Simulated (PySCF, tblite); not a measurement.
# C₂H₉BrSSi₂: geometry, infrared bands and NMR shifts

What infrared bands and NMR shifts should C₂H₉BrSSi₂ (`CS[SiH2][Si@H](C)Br`) show?

Programs: tblite 0.8.0 and PySCF 2.14.0, with density-fitted response routines of our own. Each step states its level of theory. These are calculated values for one molecule in the gas phase, unless marked as measured. Atoms count from 0, in the outputs and in this text.

## Step 1: The molecule as given

15 atoms, charge 0, multiplicity 1; geometry from: force field or distance geometry start.

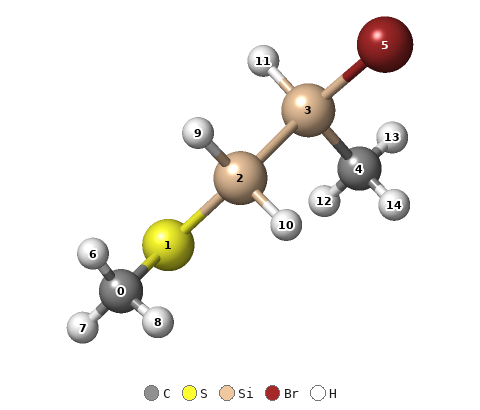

As it starts; carbon grey, sulfur yellow, silicon light orange, bromine red, hydrogen white, atoms numbered.

## Step 2: Relaxing the molecule with GFN2-xTB

The job: settings as JSON, then the geometry in Å.

```
{"job": {"kind": "relax", "xc": "GFN2-xTB", "basis": "xTB"}, "charge": 0, "multiplicity": 1}
C      3.214700     0.472200     0.368300
S      1.615100     0.686700    -0.479000
Si     0.362100    -0.755300     0.523300
Si    -1.776300    -0.739500    -0.371500
C     -2.517500     0.935600    -0.191200
Br    -3.066600    -2.188100     0.735700
H      3.582800    -0.540800     0.237100
H      3.939900     1.172300    -0.058600
H      3.117000     0.692300     1.437400
H      0.995100    -2.084500     0.385700
H      0.329600    -0.393300     1.960500
H     -1.762900    -1.160400    -1.792500
H     -1.939400     1.684900    -0.738700
H     -3.531500     0.959200    -0.599700
H     -2.566600     1.266600     0.849100
```

Run with:

```
> OMP_NUM_THREADS=1 python probes_run.py task.json out
```

One launch serves the whole session: the jobs run in the order shown.

Output:

```text
step      E/eV     max force
  0    -536.41415    1.450
  1    -536.45982    0.588
  2    -536.47422    0.325
  3    -536.48621    0.307
  4    -536.49622    0.341
  5    -536.50784    0.320
  6    -536.51689    0.244
  7    -536.52370    0.196
  8    -536.52811    0.155
  9    -536.53118    0.147
 10    -536.53388    0.129
 11    -536.53629    0.145
 12    -536.53824    0.109
 13    -536.53968    0.081
 14    -536.54069    0.080
 15    -536.54146    0.088
 16    -536.54214    0.088
 17    -536.54272    0.059
 18    -536.54323    0.069
 19    -536.54379    0.074
 20    -536.54447    0.093
 21    -536.54513    0.088
 22    -536.54555    0.050
 23    -536.54574    0.029
 24    -536.54584    0.039
 25    -536.54595    0.032
 26    -536.54603    0.020
 27    -536.54609    0.021
 28    -536.54615    0.025
 29    -536.54622    0.032
 30    -536.54629    0.026
 31    -536.54633    0.014
 32    -536.54636    0.015
 33    -536.54639    0.014
 34    -536.54642    0.017
 35    -536.54646    0.016
 36    -536.54649    0.012
 37    -536.54651    0.011
 38    -536.54652    0.013
 39    -536.54654    0.013
 40    -536.54656    0.010
 41    -536.54657    0.008
```

Relaxation path: (not every step is listed)

```
step  energy from step 0 (eV)  largest force (eV/Å)
   0                   0.0000                1.4500
   1                  -0.0457                0.5880
   2                  -0.0601                0.3251
   3                  -0.0721                0.3066
   4                  -0.0821                0.3415
   5                  -0.0937                0.3201
   6                  -0.1027                0.2442
   7                  -0.1096                0.1960
   8                  -0.1140                0.1547
  10                  -0.1197                0.1291
  12                  -0.1241                0.1091
  14                  -0.1265                0.0804
  16                  -0.1280                0.0876
  18                  -0.1291                0.0693
  20                  -0.1303                0.0927
  22                  -0.1314                0.0503
  24                  -0.1317                0.0393
  26                  -0.1319                0.0198
  28                  -0.1320                0.0246
  30                  -0.1321                0.0264
  32                  -0.1322                0.0151
  34                  -0.1323                0.0166
  36                  -0.1323                0.0121
  37                  -0.1324                0.0108
  38                  -0.1324                0.0127
  39                  -0.1324                0.0128
  40                  -0.1324                0.0105
  41                  -0.1324                0.0084
```

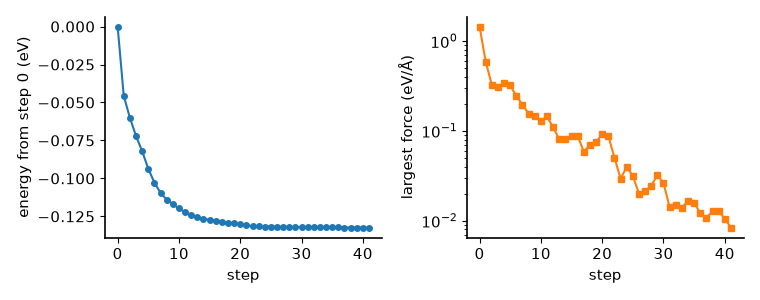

Energy and force, step by step.

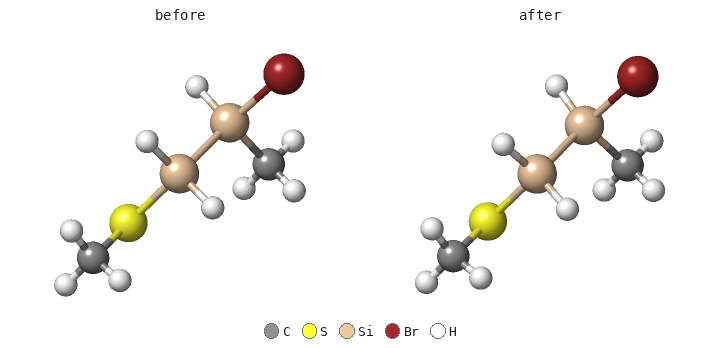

Before and after, at one scale.

Distances of close pairs at the start and the end, largest changes first:

```
   bond  before (Å)  after (Å)  change (Å)
 Si3–C4       1.841      1.897      +0.056
Si3–H11       1.482      1.463      -0.019
Si2–H10       1.482      1.466      -0.016
Si2–Si3       2.318      2.303      -0.015
 Si2–H9       1.479      1.465      -0.014
 S1–Si2       2.157      2.145      -0.013
  C0–S1       1.823      1.811      -0.012
Si3–Br5       2.234      2.245      +0.012
```

The next job starts from the end point, and lists it.

## Step 3: Harmonic vibrations with GFN2-xTB

The job: settings as JSON, then the geometry in Å.

```
{"job": {"kind": "ir", "xc": "GFN2-xTB", "basis": "xTB"}, "charge": 0, "multiplicity": 1}
C      3.154849     0.445577     0.372827
S      1.572808     0.657868    -0.482202
Si     0.404532    -0.798577     0.573174
Si    -1.677527    -0.689292    -0.405944
C     -2.538077     0.990272    -0.217647
Br    -2.935279    -2.172908     0.716008
H      3.508729    -0.571756     0.235540
H      3.852660     1.146713    -0.073412
H      3.029541     0.665125     1.428770
H      1.101519    -2.080056     0.441667
H      0.456744    -0.436086     1.993141
H     -1.798763    -1.167486    -1.783570
H     -1.981942     1.762133    -0.742847
H     -3.549280     0.973523    -0.618193
H     -2.604930     1.282940     0.828535
```

Output:

```text
mode    cm-1     km/mol
  1      27.2      8.23
  2      46.4      1.77
  3      57.2      7.67
  4     106.4      1.17
  5     125.9      0.22
  6     127.6      1.07
  7     133.1      6.62
  8     158.5     12.36
  9     188.7      6.86
 10     367.9     10.99
 11     389.7     15.01
 12     469.7     56.38
 13     532.8     25.25
 14     559.2     14.87
 15     591.9    323.46
 16     642.9    456.89
 17     693.9    143.77
 18     733.6     14.61
 19     753.5     63.69
 20     798.2    202.91
 21     823.1    164.52
 22     829.4     42.56
 23     953.1      0.15
 24     963.3     10.48
 25    1328.8      3.07
 26    1370.5     19.47
 27    1454.6      3.57
 28    1460.2      8.71
 29    1468.5      1.54
 30    1468.8      1.45
 31    2214.7    156.67
 32    2243.7    120.12
 33    2246.4    317.19
 34    3016.1     16.62
 35    3023.4     19.07
 36    3028.1      6.40
 37    3031.8     10.54
 38    3036.1     11.98
 39    3055.6      2.27
```

Which atoms move in the most intense modes:

```
cm⁻¹  km/mol                                  atoms
 592   323.5                               H11 76 %
 643   456.9                               H11 75 %
 694   143.8  H10 32 %, H9 27 %, H11 21 %, Si2 11 %
 798   202.9                      H10 40 %, H9 40 %
 823   164.5            H12 39 %, H14 21 %, C4 16 %
2215   156.7                      H10 69 %, H9 20 %
2244   120.1                      H9 77 %, H10 17 %
2246   317.2                     H11 86 %, H10 11 %
```

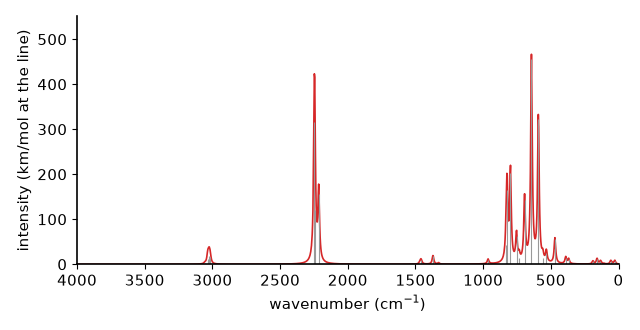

The infrared spectrum from these modes, unscaled. Lines are broadened to a width of 14 cm⁻¹ (Lorentzian).

## Step 4: NMR shieldings: PBE0/pcSseg-1

Same as in step 3 but for these lines:

```diff
@@ -1,2 +1,2 @@
-{"job": {"kind": "ir", "xc": "GFN2-xTB", "basis": "xTB"}, "charge": 0, "multiplicity": 1}
+{"job": {"kind": "nmr", "xc": "PBE0", "basis": "pcSseg-1"}, "charge": 0, "multiplicity": 1}
 C      3.154849     0.445577     0.372827
```

With the program's defaults for keys left out, this is: GIAO PBE0/pcSseg-1 NMR shielding, non-relativistic, gas phase.

Output:

```text
coarse grid: 59080 points
cycle   1  E = -3631.8872141063  dE = -9.408e-01  |g| = 7.646e-01  |ddm| = 3.558e+00
cycle   2  E = -3631.8809555028  dE =  6.259e-03  |g| = 5.140e-01  |ddm| = 9.091e-01
cycle   3  E = -3631.9286719673  dE = -4.772e-02  |g| = 1.633e-01  |ddm| = 6.671e-01
cycle   4  E = -3631.9360810619  dE = -7.409e-03  |g| = 2.567e-02  |ddm| = 1.969e-01
cycle   5  E = -3631.9361781450  dE = -9.708e-05  |g| = 5.562e-03  |ddm| = 2.444e-02
cycle   6  E = -3631.9361851182  dE = -6.973e-06  |g| = 1.483e-03  |ddm| = 6.753e-03
final grid: 119440 points
cycle   7  E = -3631.9361849157  dE =  3.705e-07  |g| = 1.927e-03  |ddm| = 3.685e-03
cycle   8  E = -3631.9361841050  dE =  8.108e-07  |g| = 2.601e-03  |ddm| = 4.460e-03
cycle   9  E = -3631.9361859189  dE = -1.814e-06  |g| = 8.739e-05  |ddm| = 2.556e-03
cycle  10  E = -3631.9361859205  dE = -1.618e-09  |g| = 1.612e-05  |ddm| = 1.086e-04
cycle  11  E = -3631.9361859205  dE = -7.276e-11  |g| = 2.171e-06  |ddm| = 2.471e-05
converged SCF energy = -3631.9361859205

GIAO shielding tensors (ppm)
atom      isotropic    diamagn.    paramagn.     s11        s22        s33       span
  0 C      169.064     250.731     -81.667    157.212    159.486    190.493     33.281
  1 S      737.777    1060.796    -323.019    644.252    648.739    920.340    276.088
  2 Si     397.691     881.051    -483.360    346.140    384.272    462.662    116.521
  3 Si     355.462     877.878    -522.416    296.500    377.619    392.267     95.767
  4 C      183.167     254.231     -71.064    171.648    184.199    193.654     22.006
  5 Br    2760.169    3124.331    -364.162   2594.155   2815.588   2870.764    276.610
  6 H       29.672      29.315       0.356     24.040     27.595     37.380     13.340
  7 H       29.482      28.640       0.843     23.328     26.432     38.686     15.358
  8 H       29.695      29.831      -0.136     24.091     27.744     37.249     13.158
  9 H       27.132      30.015      -2.883     22.850     26.469     32.076      9.225
 10 H       27.098      30.440      -3.343     23.376     26.347     31.571      8.195
 11 H       26.053      28.739      -2.686     21.750     24.942     31.467      9.716
 12 H       31.223      31.949      -0.726     25.592     29.401     38.676     13.084
 13 H       30.708      27.614       3.093     25.803     28.404     37.916     12.113
 14 H       30.947      30.882       0.065     27.481     28.754     36.607      9.126
```

It took 33 s on 1 thread of Arm Neoverse V1, shared host; peak memory 0.8 GiB.

Shifts follow as δ = σ(reference) − σ, with reference shieldings (ppm) from runs at the same level and on the same kind of geometry: 1H TMS 31.72, 13C TMS 186.9, 29Si TMS 349.2, 33S CS2 504, 79Br HBr 2622. The references are single molecules in the gas phase. Atoms listed in one row are averaged.

```
        atoms                                environment  σ (ppm)  δ (ppm)  δ scaled to CDCl3
           C0                  methyl carbon bonded to S    169.1     17.9               11.1
           C4                 methyl carbon bonded to Si    183.2      3.8                1.8
          H11  hydrogen on a silicon bonded to C, Br, Si    26.05     5.66                  –
          H10      hydrogen on a silicon bonded to S, Si    27.10     4.62                  –
           H9      hydrogen on a silicon bonded to S, Si    27.13     4.59                  –
   H6, H7, H8    hydrogen on a methyl carbon bonded to S    29.62     2.10               2.09
H12, H13, H14   hydrogen on a methyl carbon bonded to Si    30.96     0.76               0.82
           S1                     sulfur bonded to C, Si      738     -234                  –
          Si3             silicon bonded to C, Br, Si, H    355.5     -6.3                  –
          Si2               silicon bonded to S, Si, 2 H    397.7    -48.5                  –
          Br5                       bromine bonded to Si     2760     -138                  –
```

The scaled column applies a straight-line fit of computed shieldings to shifts measured in CDCl3, with any fitted terms for Cl, Br or S neighbours (root-mean-square error 0.16 ppm for H, 1.9 ppm for C).

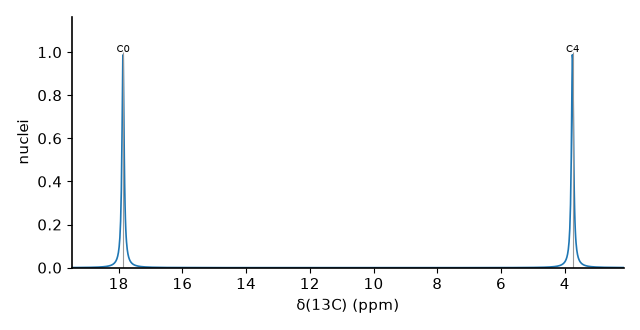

13C lines at the computed shifts, without couplings. Lines are broadened to a width of 0.08 ppm (Lorentzian).

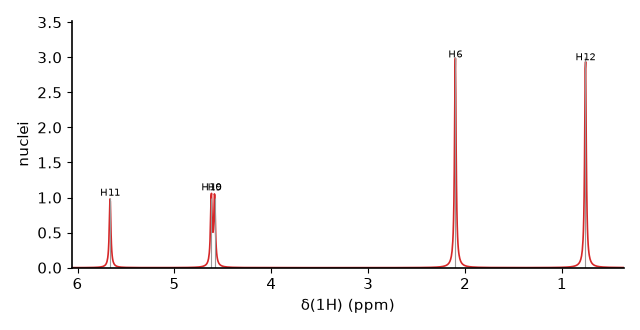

1H lines at the computed shifts, without couplings. Lines are broadened to a width of 0.02 ppm (Lorentzian).

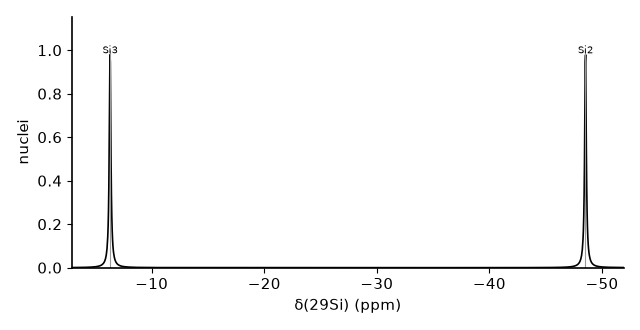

29Si lines at the computed shifts, without couplings. Lines are broadened to a width of 0.17 ppm (Lorentzian).

The run also stored atomic charges by several schemes (e):

```
atoms  Mulliken    IAO  Hirshfeld  ESP fit
   C0     -0.39  -0.50      -0.11    -0.52
   S1     -0.32  -0.18      -0.11    -0.19
  Si2      0.31   0.38       0.21     0.07
  Si3      0.55   0.61       0.28     0.33
   C4     -0.61  -0.71      -0.21    -0.44
  Br5     -0.38  -0.28      -0.14    -0.20
```

IAO charges:

C0 -0.50; S1 -0.18; Si2 0.38; Si3 0.61; C4 -0.71; Br5 -0.28; H6 0.16; H7 0.17; H8 0.16; H9 -0.10; H10 -0.10; H11 -0.10; H12 0.17; H13 0.17; H14 0.16

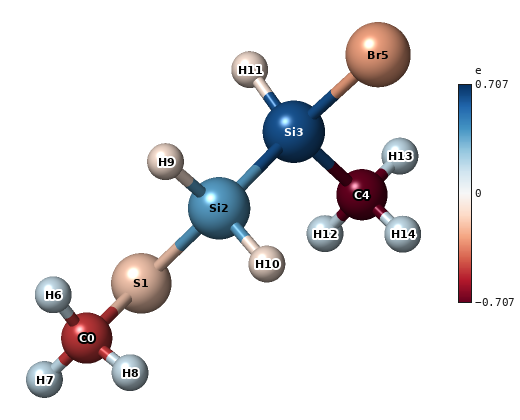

IAO charges, as colours on the atoms.

Mayer bond orders: C0–S1 0.99, S1–Si2 0.97, Si2–Si3 0.90, Si3–C4 0.96, Si3–Br5 0.89.

## Step 5: Results

```
                                                              quantity                             value
                             strongest single infrared mode (GFN2-xTB)              643 cm⁻¹, 457 km/mol
                                          zero-point energy (GFN2-xTB)                     63.6 kcal/mol
                                13C shifts against TMS (PBE0/pcSseg-1)                     17.9, 3.8 ppm
1H shifts against TMS (PBE0/pcSseg-1, means over atoms taken as alike)  5.66, 4.62, 4.59, 2.10, 0.76 ppm
                                33S shifts against CS2 (PBE0/pcSseg-1)                          -234 ppm
                               29Si shifts against TMS (PBE0/pcSseg-1)                   -6.3, -48.5 ppm
                               79Br shifts against HBr (PBE0/pcSseg-1)                          -138 ppm
```

The optimisation took 41 steps and gained 0.132 eV; among the close pairs (by a distance rule), Si3–C4 changed most, from 1.841 to 1.897 Å. All 39 modes are real, so the xTB geometry is a minimum. The strongest single mode, at 643 cm⁻¹, moves mainly H11. GFN2-xTB is a fitted tight-binding method: band positions and strengths are rough. Its intensities can rank the bands wrongly. Spin-orbit coupling is left out, which matters for shieldings and couplings at and beside the heavy atoms.
